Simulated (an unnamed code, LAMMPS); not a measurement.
# A frame of glassy nearly rigid 56P2O5-19MgO-19BaO-6Cr2O3 (mol %) from 1800 K, run at 300 K (80 atoms): a short ab initio trajectory, part 3 of 3

Wanted: a short trajectory of a frame of glassy nearly rigid 56P2O5-19MgO-19BaO-6Cr2O3 (mol %) from 1800 K, run at 300 K (80 atoms) with its pair distributions.

unnamed code; Kohn-Sham DFT, PBE, PAW (set soft_2), plane waves.

The cell: 18 P, 3 Mg, 3 Ba, 2 Cr and 54 O. The network of bonds at the start is that of the classical potential that made the cell. The cell was made at 1800 K but the dynamics is set to 300 K: the trajectory isn't one at 1800 K. Without a Hubbard term or exact exchange, open shells on Cr are likely too delocalised. The Brillouin zone is sampled at Γ only, in a cell whose shortest periodic width is 11 Å.

So far, density (g/cm³): step 5 (structure statistics late in the run) 2.83.

## (6) Single point at the last frame

The last frame is solved again with fuller output, to read the electronic structure of a thermally displaced geometry.

Contents of input.yaml:

```yaml
crystal:
  lattice:
    - [10.56752, 0.0, 0.0]
    - [0.0, 10.56752, 0.0]
    - [0.0, 0.0, 10.56752]
  atoms:
    - { symbol: P, position: [0.23119, 0.20947, 0.69804] }
    - { symbol: P, position: [0.88917, 0.78572, 0.49666] }
    - { symbol: P, position: [0.72882, 0.31312, 0.28168] }
    - { symbol: P, position: [0.05522, 0.43116, 0.64761] }
    - { symbol: P, position: [0.31409, 0.22282, 0.97277] }
    - { symbol: P, position: [0.6138, 0.67231, 0.86157] }
    - { symbol: P, position: [0.68257, 0.59605, 0.60056] }
    - { symbol: P, position: [0.64801, 0.12352, 0.75246] }
    - { symbol: P, position: [0.1896, 0.86206, 0.75629] }
    - { symbol: P, position: [0.2755, 0.85461, 0.21295] }
    - { symbol: P, position: [0.1319, 0.60123, 0.87183] }
    - { symbol: P, position: [0.44194, 0.49937, 0.55329] }
    - { symbol: P, position: [0.62556, 0.90112, 0.18369] }
    - { symbol: P, position: [0.53885, 0.22537, 0.4772] }
    - { symbol: P, position: [0.14703, 0.33441, 0.18691] }
    - { symbol: P, position: [0.47352, 0.97587, 0.39823] }
    - { symbol: P, position: [0.96859, 0.17303, 0.3399] }
    - { symbol: P, position: [0.89956, 0.97893, 0.12063] }
    - { symbol: Mg, position: [0.93147, 0.8094, 0.91394] }
    - { symbol: Mg, position: [0.5148, 0.38759, 0.84254] }
    - { symbol: Mg, position: [0.18819, 0.70971, 0.48884] }
    - { symbol: Ba, position: [0.92812, 0.62501, 0.26255] }
    - { symbol: Ba, position: [0.88882, 0.2883, 0.95141] }
    - { symbol: Ba, position: [0.43742, 0.58859, 0.14305] }
    - { symbol: Cr, position: [0.43102, 0.93043, 0.94651], spin: -3.0 }
    - { symbol: Cr, position: [0.96875, 0.03198, 0.65161], spin: 3.0 }
    - { symbol: O, position: [0.68564, 0.246, 0.16656] }
    - { symbol: O, position: [0.11536, 0.54871, 0.72486] }
    - { symbol: O, position: [0.59779, 0.5307, 0.9126] }
    - { symbol: O, position: [0.95842, 0.10614, 0.46034] }
    - { symbol: O, position: [0.19614, 0.73239, 0.835] }
    - { symbol: O, position: [0.63775, 0.25827, 0.7996] }
    - { symbol: O, position: [0.45581, 0.13022, 0.39622] }
    - { symbol: O, position: [0.45173, 0.47809, 0.6952] }
    - { symbol: O, position: [0.56412, 0.03285, 0.82324] }
    - { symbol: O, position: [0.66381, 0.2439, 0.4037] }
    - { symbol: O, position: [0.36968, 0.09547, 0.98747] }
    - { symbol: O, position: [0.09703, 0.24053, 0.3095] }
    - { symbol: O, position: [0.45856, 0.35306, 0.47312] }
    - { symbol: O, position: [0.2559, 0.73416, 0.29066] }
    - { symbol: O, position: [0.754, 0.9698, 0.16702] }
    - { symbol: O, position: [0.36603, 0.94732, 0.29969] }
    - { symbol: O, position: [0.94599, 0.8441, 0.1005] }
    - { symbol: O, position: [0.59803, 0.15974, 0.60045] }
    - { symbol: O, position: [0.34866, 0.81917, 0.08371] }
    - { symbol: O, position: [0.91796, 0.04844, 0.99768] }
    - { symbol: O, position: [0.00723, 0.63275, 0.93348] }
    - { symbol: O, position: [0.75431, 0.69006, 0.50254] }
    - { symbol: O, position: [0.87123, 0.83011, 0.36415] }
    - { symbol: O, position: [0.24019, 0.42317, 0.24641] }
    - { symbol: O, position: [0.75656, 0.4858, 0.63618] }
    - { symbol: O, position: [0.30799, 0.93328, 0.8148] }
    - { symbol: O, position: [0.74979, 0.71754, 0.89474] }
    - { symbol: O, position: [0.60573, 0.97722, 0.31785] }
    - { symbol: O, position: [0.49759, 0.90583, 0.51232] }
    - { symbol: O, position: [0.54544, 0.96547, 0.08416] }
    - { symbol: O, position: [0.87477, 0.28517, 0.3277] }
    - { symbol: O, position: [0.19933, 0.24003, 0.0741] }
    - { symbol: O, position: [0.95422, 0.07473, 0.22939] }
    - { symbol: O, position: [0.56986, 0.56175, 0.50577] }
    - { symbol: O, position: [0.96248, 0.36827, 0.73634] }
    - { symbol: O, position: [0.50466, 0.754, 0.91763] }
    - { symbol: O, position: [0.61007, 0.67257, 0.7049] }
    - { symbol: O, position: [0.22237, 0.51457, 0.93025] }
    - { symbol: O, position: [0.16766, 0.934, 0.18359] }
    - { symbol: O, position: [0.02884, 0.46423, 0.51252] }
    - { symbol: O, position: [0.18379, 0.3436, 0.64886] }
    - { symbol: O, position: [0.99522, 0.68736, 0.51054] }
    - { symbol: O, position: [0.21651, 0.83244, 0.62246] }
    - { symbol: O, position: [0.8695, 0.8724, 0.60431] }
    - { symbol: O, position: [0.04871, 0.90337, 0.78105] }
    - { symbol: O, position: [0.12159, 0.11249, 0.66143] }
    - { symbol: O, position: [0.71397, 0.44922, 0.30029] }
    - { symbol: O, position: [0.62802, 0.76149, 0.1949] }
    - { symbol: O, position: [0.20833, 0.207, 0.85187] }
    - { symbol: O, position: [0.79811, 0.09472, 0.74677] }
    - { symbol: O, position: [0.40703, 0.33289, 0.97372] }
    - { symbol: O, position: [0.3668, 0.18708, 0.66887] }
    - { symbol: O, position: [0.33342, 0.56328, 0.48442] }
    - { symbol: O, position: [0.02202, 0.37776, 0.13571] }
magnetization:
  spin_polarized: true
kpoints:
  mp_grid: { grid: [1, 1, 1] }
hamiltonian:
  xc: pbe
scf:
  occupations: { method: gaussian, width: 0.05 }
  lower_state_search: "off"
output:
  forces: true
  stress: true
  populations: true
  dos:
    method: { smearing: { sigma: 0.15 } }
    de: 0.1
    projected: { site_lists: { Ba: [Ba], Cr: [Cr], Mg: [Mg], O: [O], P: [P] } }
  eigenvalues: true
  write_density: true
  write_potential: true
  volumetric_format: npy
```

The run is started by

```console
$ dft run input.yaml --threads 8 --pin off --max-ram 15872MiB --backend cpu --events-out ev --progress --plain --runs-dir out
```

Numbers of over 12 decimals in the logs are rounded to 6 here.

Log:

```text
[...]
Crystal: 80 atoms, lattice volume = 1180.101 Å³
Basis set: ecut = 420 eV, 22983 PW (Γ), exchange–correlation on 144×144×144 points (8 copies of the dense FFT grid, shifted against one another)
Bands: 334, of which v1, the nominal top of the filled ones, is band 251 counted from 1 (250 counted from 0)
Symmetry: 1 space group operations
[...]
k-points: 1
[...]
Starting moments: Σ|m| = 6 μB on 2 of 80 sites
[...]
SCF iter   1: F=—  HF=-74706.479994 eV  |F-HF|=—  |Δ(HF+E_count)|=         —  Δρ=7.02e-2 (↑6.53e-2 ↓7.02e-2)  dr2=3.82e2  dr2_m=2.35e0  M=-0.897 μB ∫|m|=7.119 μB  β_m=0.30  ethr=3.10e-3  ⟨swp⟩=9.5  Hψ=4025  notcnv=0  defer=133
[...]
SCF iter  24: F=-74656.495622 eV  HF=-74656.495622 eV  |F-HF|=1.74e-8  |Δ(HF+E_count)|=   1.19e-9  Δρ=8.16e-7 (↑8.16e-7 ↓6.30e-7)  dr2=2.23e-8  dr2_m=2.14e-9  M=0.226 μB ∫|m|=6.457 μB  ethr=7.30e-12  ⟨swp⟩=8.0  Hψ=4300  notcnv=0
SCF 1 converged in 24 iterations: F = -74656.495622 eV  dr2 = 2.23e-8
[...]
SCF converged after 24 iterations
an eigenvalue changed by more than its tolerance at an iteration that met the thresholds in force, so the SCF went on 1 time: the last check found none over its tolerance
Magnetization: 0.2261 μB (251.1131 up, 250.8869 down)
Absolute magnetization: 6.4727 μB (∫|ρ↑−ρ↓|, with the PAW one-centre terms)
[...]
Per-site moments (μB) at R_I (Å): [(0.00201627, 0.612485), (0.000746245, 0.608541), (1.6882169006499983e-5, 0.602283), (3.46545764334997e-5, 0.617068), (-0.0011769, 0.609096), [...]
Free energy (F): -74656.495622 eV
[...]
Internal energy: -74656.482062 eV  (E = F + TS)
E sigma→0 (E₀):  -74656.488842 eV
Entropy (-TS):   -0.013560 eV (-0.169 meV/atom)
Fermi energy:    4.164191 eV
[...]
--- Forces (eV/Å), atoms counted from 1 ---
  atom   1  P     -1.31512527    -0.16485150     0.82771459
  atom   2  P     -1.85364863    -2.67147289    -0.43714761
  atom   3  P     -0.31985682    -1.14414052     0.31708821
  atom   4  P     -0.83772451    -0.18618641     0.37247953
  atom   5  P     -1.86446259    -0.06398204    -0.67657305
  atom   6  P      2.30566078    -0.29321245     1.88667807
  atom   7  P      2.13469190     0.90517983    -1.69152041
  atom   8  P      1.23048416     0.50245306     0.14197372
  atom   9  P      2.46715184    -0.24396565     2.48058525
  atom  10  P      0.26039358     0.18242802    -2.15183204
  atom  11  P     -0.20118405    -0.29093540    -2.41308384
  atom  12  P     -0.82934947    -0.80345910     0.11811700
  atom  13  P     -0.44386759     1.39682004     0.19092810
  atom  14  P      0.81286469    -0.21086587     2.39517116
[...]
atom  79  O      0.67787269    -0.42219131     1.12281450
  atom  80  O     -0.46059793     0.97045267    -0.36689802
  max |Σ_I F_I| component: 3.97e-5 eV/Å
--- Stress (GPa, compression-positive) ---
       -1.937619      -0.992041       0.356109
       -0.992042       0.160134       0.840708
        0.356107       0.840707      -1.590513
  P = ⅓ Tr σ = -1.1227 GPa (-11.227 kbar)
--- Band table (eV) ---
[...]
--- Löwdin populations: 80 sites ---
  site symbol       q [e]    m [muB]
     0      P      2.8566     0.0073
     1      P      2.8935     0.0043
     2      P      2.8709     0.0000
[...]
79      O      6.9419    -0.0000
  spilling = 0.015861 (of n_electrons = 502.000000)
```

The job ended after 61 s (8 threads of Arm Neoverse N1, shared host; peak memory 2.4 GiB).

Numbers from this run:

- free energy: -74656.4956 eV
- free energy per atom: -933.2062 eV/atom
- SCF cycles: 24
- pressure: -1.123 GPa
- r.m.s. force component: 0.9897 eV/Å
- longest force: 3.722 eV/Å
- Fermi energy: 4.164 eV
- levels partly filled by over 2 per cent: 2
- total moment: 0.2261 μB
- absolute moment: 6.473 μB
- spilling of the projection: 0.01586

Neighbours are counted within 2.11 Å (O-P), 3.43 Å (O-Ba), 2.48 Å (O-Mg), 2.73 Å (O-Cr), the cutoffs taken from the dynamics.

Length of the force by element and coordination:

```
element  coordination  atoms  mean length of the force (eV/Å)  spread  least   most
     Ba           all      3                            0.873   0.323  0.419   1.15
     Ba             6      1                             1.15       0   1.15   1.15
     Ba             7      1                             1.05       0   1.05   1.05
     Ba             8      1                            0.419       0  0.419  0.419
     Cr           all      2                             1.36   0.226   1.14   1.59
     Cr             5      1                             1.59       0   1.59   1.59
     Cr             6      1                             1.14       0   1.14   1.14
     Mg           all      3                             1.07  0.0699  0.996   1.16
      O           all     54                             1.45   0.695  0.231   3.72
      O             1      4                             1.47   0.487  0.979   1.97
      O             2     38                             1.46   0.779  0.231   3.72
      O             3     12                             1.41   0.414  0.782   2.32
      P           all     18                             2.00   0.871  0.901   3.51
```

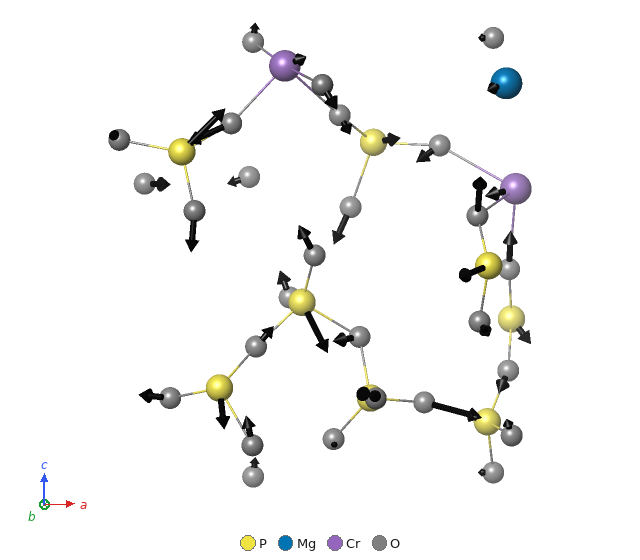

Forces as arrows; the longest in the cell is 3.72 eV/Å. Drawn is a slice 5 Å thick, seen along the normal of the ac plane. Bonds to atoms that aren't drawn are left out.

Löwdin charges by element and coordination (they lack the spilled electrons, 0.100 e an atom on average):

```csv
element,coordination,atoms,mean charge (e),spread,least,most
Ba,all,3,1.81,0.0026,1.81,1.81
Ba,6,1,1.81,0,1.81,1.81
Ba,7,1,1.81,0,1.81,1.81
Ba,8,1,1.81,0,1.81,1.81
Cr,all,2,1.40,0.0154,1.39,1.42
Cr,5,1,1.39,0,1.39,1.39
Cr,6,1,1.42,0,1.42,1.42
Mg,all,3,1.64,0.0057,1.64,1.65
O,all,54,-0.813,0.0856,-0.990,-0.682
O,1,4,-0.785,0.0442,-0.846,-0.724
O,2,38,-0.791,0.0776,-0.945,-0.682
O,3,12,-0.891,0.0738,-0.990,-0.762
P,all,18,2.15,0.0358,2.11,2.26
```

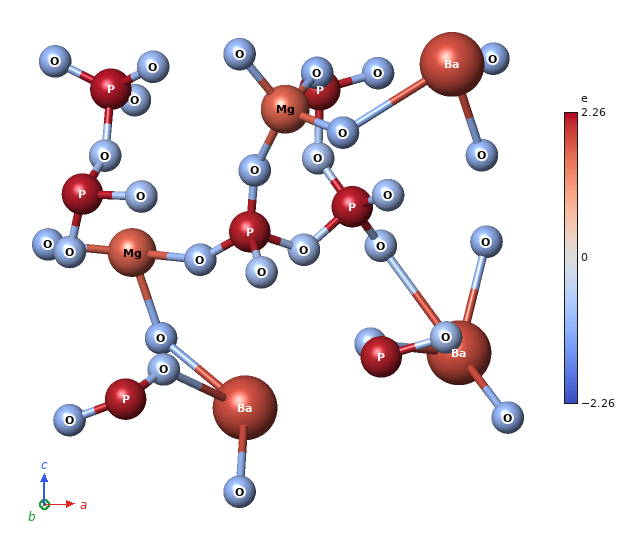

Atoms coloured by Löwdin charge. Drawn is a slice 5 Å thick, seen along the normal of the ac plane. Bonds to atoms that aren't drawn are left out.

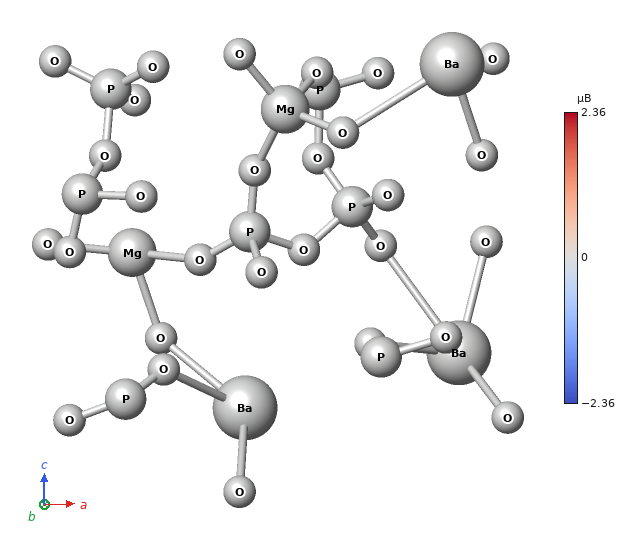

Atoms coloured by their magnetic moment. Drawn is a slice 5 Å thick, seen along the normal of the ac plane. Bonds to atoms that aren't drawn are left out.

Magnetic moments by element and coordination:

```
element  coordination  atoms  mean moment (μB)  spread    least     most
     Ba           all      3           -2.0e-4  3.0e-4  -6.0e-4   1.0e-4
     Ba             6      1                 0       0        0        0
     Ba             7      1            1.0e-4       0   1.0e-4   1.0e-4
     Ba             8      1           -6.0e-4       0  -6.0e-4  -6.0e-4
     Cr           all      2            0.0538    2.31    -2.25     2.36
     Cr             5      1              2.36       0     2.36     2.36
     Cr             6      1             -2.25       0    -2.25    -2.25
     Mg           all      3                 0  1.0e-4  -1.0e-4   1.0e-4
      O           all     54           -8.0e-4   0.004  -0.0172   0.0124
      O             1      4           -0.0012  0.0016  -0.0039   1.0e-4
      O             2     38           -7.0e-4  0.0036  -0.0172   0.0063
      O             3     12           -9.0e-4  0.0057  -0.0106   0.0124
      P           all     18           -1.0e-4  9.0e-4  -0.0016    0.002
```

States in the cell by windows of 1 eV, zero at the Fermi level; the larger projections on atomic orbitals stand beside the total:

```
from (eV)  to (eV)  total up  total down   O p  P p  O s  Cr d
      -10       -9       3.5         3.4   4.4  1.3  0.5   0.0
       -9       -8       4.9         4.8   6.5  1.6  0.7   0.1
       -8       -7       9.7        10.0  13.4  2.2  2.3   0.4
       -7       -6      16.1        16.0  23.4  3.6  3.3   0.4
       -6       -5      19.1        19.0  29.9  3.3  2.8   0.4
       -5       -4      20.5        20.7  35.9  1.8  1.5   0.7
       -4       -3      29.3        29.2  52.7  2.0  1.0   1.0
       -3       -2      27.9        27.8  51.9  1.2  0.4   0.7
       -2       -1      17.2        16.7  31.4  0.5  0.2   1.1
       -1        0       4.9         4.8   6.2  0.1  0.1   3.1
        0        1       1.5         0.6   0.5  0.0  0.1   1.3
        1        2       0.3         3.3   0.5  0.1  0.1   2.8
        2        3       4.5         4.5   1.0  0.3  0.6   6.0
        3        4       2.8         1.5   0.7  0.5  0.6   0.8
        4        5       6.9         6.9   1.7  1.8  1.2   0.1
```

Between -26 and -10 eV lie 150 more states.

The stored curve holds about 456 of the 502 electrons; the rest, give or take the few that broadening carries across the Fermi level, lie in deeper levels below its range.

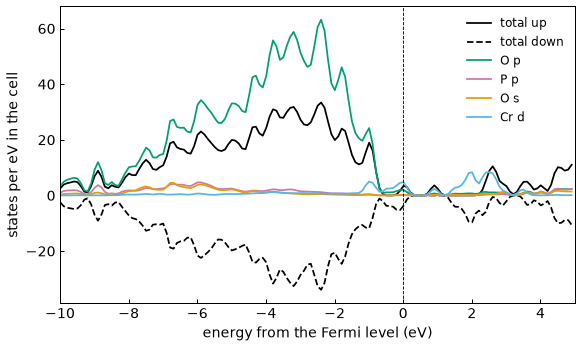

Total and projected density of states, with the broadening of the input. Down spins are drawn downwards.

The levels nearest the highest filled one (over half full), pooled over k-points and spins:

```csv
level less the highest filled one (eV),occupation
-0.868,1
-0.852,1
-0.788,1
-0.428,1
-0.171,1
0,0.887
0.0856,0.113
0.951,0
1.54,0
1.78,0
1.98,0
1.99,0
```

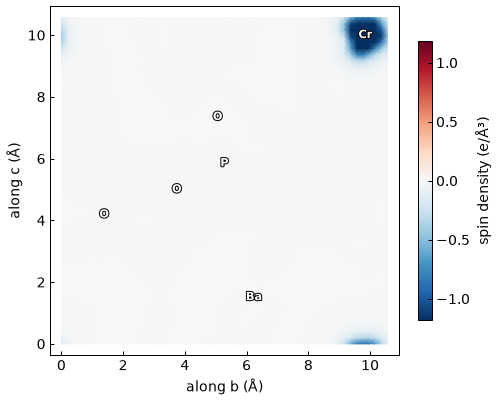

Spin density in the bc plane at fractional x = 0.442, with atoms of P and Ba and Cr and O within 0.2 Å of it.

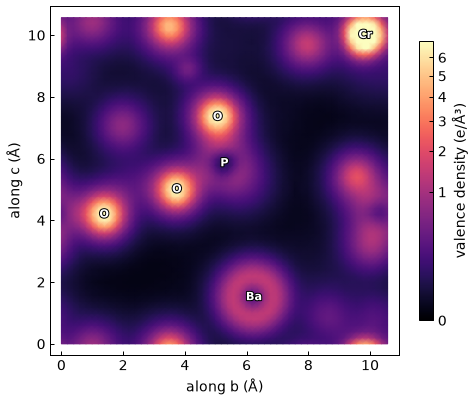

Valence density in the bc plane at fractional x = 0.442, with atoms of P and Ba and Cr and O within 0.2 Å of it. It is the smooth field of the valence electrons, not physical close to the nuclei. The colour scale is stretched toward low values.

Mean Löwdin charges: Ba +1.81, Cr +1.40, Mg +1.64, O -0.81, P +2.15 e (they miss 1.6 % of the electrons, so they add up to more than the cell's charge). The cell holds a total moment of 0.226 μB, from site moments of up to 2.4 μB that point both ways; no search proves this magnetic order the lowest. Within 0.4 eV of the Fermi level the largest share is Cr d (68 % of the projected weight).

The surroundings of O29, which has 3 bonded neighbours where the commonest count for O is 2, nearest first, numbered as they follow in the input and with coordinates relative to it.

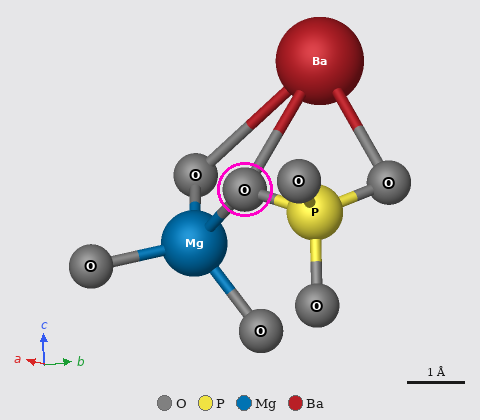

The atoms of the table, within 3.1 Å (arrows a, b, c point along x, y, z); some may hide others; the central atom is ringed.

| atom | x | y | z | distance (Å) | bonds | Löwdin charge (e) | moment (μB) | Fx | Fy | Fz (eV/Å) |
| --- | --- | --- | --- | --- | --- | --- | --- | --- | --- | --- |
| O29 | 0.00 | 0.00 | 0.00 | 0.00 | 3 | -0.99 | 0.00 | -0.06 | 2.31 | -0.25 |
| P6 | 0.17 | 1.50 | -0.54 | 1.60 | 4 | 2.11 | 0.00 | 2.31 | -0.29 | 1.89 |
| Mg20 | -0.88 | -1.51 | -0.74 | 1.90 | 4 | 1.64 | 0.00 | 0.59 | -0.22 | -0.98 |
| O53 | 1.61 | 1.97 | -0.19 | 2.55 | 2 | -0.94 | 0.00 | -0.88 | 0.35 | -0.32 |
| O62 | -0.98 | 2.36 | 0.05 | 2.56 | 3 | -0.80 | 0.00 | 0.69 | -0.61 | -1.18 |
| O63 | 0.13 | 1.50 | -2.19 | 2.66 | 2 | -0.72 | 0.00 | -0.52 | 1.02 | 0.94 |
| O34 | -1.54 | -0.56 | -2.30 | 2.82 | 2 | -0.89 | 0.00 | -0.96 | -0.19 | -1.95 |
| O77 | -2.02 | -2.09 | 0.65 | 2.97 | 3 | -0.91 | 0.00 | -1.34 | -0.81 | 0.35 |
| Ba24 | -1.69 | 0.61 | 2.44 | 3.03 | 8 | 1.81 | 0.00 | -0.17 | -0.14 | -0.35 |
| O32 | 0.42 | -2.88 | -1.19 | 3.15 | 3 | -0.97 | -0.01 | 0.27 | 0.84 | 1.21 |

The column of bonds counts only the pairs O-P within 2.11 Å, O-Ba within 3.43 Å, O-Mg within 2.48 Å, O-Cr within 2.73 Å; other neighbours, such as metal atoms beside each other in a compound, aren't counted, and periodic images can show an atom twice.

## (7) Summary of results

| Property | Result |
| --- | --- |
| mean temperature, second half | 687.2 K |
| temperature swing, second half | 77.79 K |
| mean pressure, second half | -1.85 GPa |
| free energy per atom | -933.2062 eV/atom |
| pressure | -1.123 GPa |
| r.m.s. force component | 0.9897 eV/Å |
| wall time of the 3 DFT runs | 49 min |

In words: Over the second half of 130 fs the temperature averages 687 K, falling from about 762 to 591 K (means over the first and last quarter of that half). The mean temperature of 687 K lies well off the 300 K of the input, so the thermostat hasn't yet brought the run to equilibrium. The count of bonds goes from 116 in the first frame to 116 in the last, by one set of cutoffs: 5 pairs passed out of them and 5 came within. The run spans 0.13 ps, too short for its means to be equilibrium values. Counting bonds as in the table, 50 % of Cr atoms have 5 and as many 6, all Mg atoms have 4 and 70 % of O atoms have 2 bonded neighbours. Counting bonds to P alone, not to Cr, 33 % of the oxygens join two of these atoms and 67 % one.

2 levels are partly filled by over 2 % (at Γ alone), and the list of levels jumps by 0.87 eV between +0.09 and +0.95 eV: the Fermi level sits among few, sparse states, as in an open d or f shell, at a band edge, among defect levels or in a metal whose levels bunch into shells on a coarse mesh. The cell holds a total moment of 0.226 μB, from site moments of up to 2.4 μB that point both ways; no search proves this magnetic order the lowest.

**Limits.** In the spin-polarised runs the search for a state of lower energy was switched off. The network of bonds at the start is that of the classical potential that made the cell; in DFT 5 of its 116 bonded pairs passed out of the cutoffs and 5 came within them. The run was spin polarised, started with 1 moments up and 1 down in a pattern of our own, ending at 0.2 μB in the cell; that starting order needn't be the real material's, and it bears on forces, charges and levels. The pressure of a single frame lacks the kinetic term, about 0.64 GPa here.

[Logs are printed without paths, hosts, clocks, repeated set-up lines and the standing remarks that a program may print on its own settings, such as how far it seeks lower states.]

[Hosts, paths, dates, database ids (printed as entryN), source tags and the programs' standing remarks are cut or masked in the printed files.]
